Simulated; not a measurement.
# A thicker film of BN (10-10) from four thinner ones

In a field along its normal an insulating film takes a dipole p. Written as a length, p/(ε₀AE), it should grow by 1 − 1/ε for each ångström added.

How it was computed: unnamed code, plane waves with PAW datasets (the program's set soft_2), PBEsol; wurtzite films relaxed at a bulk in-plane lattice constant near the measured one, then held in weak fields of both signs with a dipole correction (A is the cell's area, E the outer field).

| run | distance between the outer atoms (Å) | p/(ε₀AE) (Å) |
| --- | --- | --- |
| 3 units | 5.001 | 5.950 |
| 4 units | 7.196 | 7.639 |
| 5 units | 9.396 | 9.350 |
| 6 units | 11.596 | 11.067 |
| 8 units | 15.994 | ? |

**Question.** What value belongs in the row marked “?”, and how far can the other rows tell?

A least-squares line through the 4 rows shown has slope 0.7761 and intercept 2.0620; no row lies more than 0.008 Å off it. That slope means ε = 1/(1 − 0.7761) = 4.47. At 15.994 it gives 0.7761 × 15.994 + 2.0620 = 14.475 Å, beyond the rows fitted. Rounding and scatter of the rows alone allow about ±0.018 Å there.

The run itself gives 14.505 Å: a miss of +0.030 Å, or 0.2 % of the value. The length is met to within 1 %, though ε is more sensitive than the length: the two thickest films give ε = 4.58.

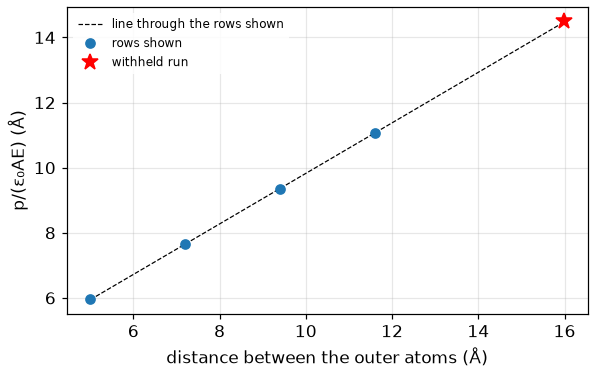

The fit and the withheld run.

Caveats: This is the electronic response alone. A unit is one step of the cut along the normal (a plane, a pair of planes or a cell), and the layers relax along it, away from their bulk spacing where the functional's lattice constant differs from the one held.

Wall times in the study that this comes from, which may hold more runs than are used here (PBEsol, BN, k-mesh 10×6×1, cutoff 420 eV), all on 4 threads of Intel Xeon at 2.50GHz (Skylake/Cascade Lake), shared host:

| run | atoms | runs | wall time |
| --- | --- | --- | --- |
| relaxation of atoms | 12 | 3 | 37 to 61 s each |
| SCF | 12 | 3 | 14 to 16 s each |
| relaxation of atoms | 16 | 1 | 94 s |
| SCF | 16 | 3 | 20 to 24 s each |
| relaxation of atoms | 20 | 3 | 69 s to 2.1 min each |
| SCF | 20 | 3 | 29 to 34 s each |
| relaxation of atoms | 24 | 3 | 2.8 to 3.6 min each |
| SCF | 24 | 3 | 37 to 43 s each |
| relaxation of atoms | 32 | 1 | 9.8 min |
| SCF and DOS | 32 | 1 | 2.6 min |
| SCF | 32 | 2 | 2.8 to 2.9 min each |
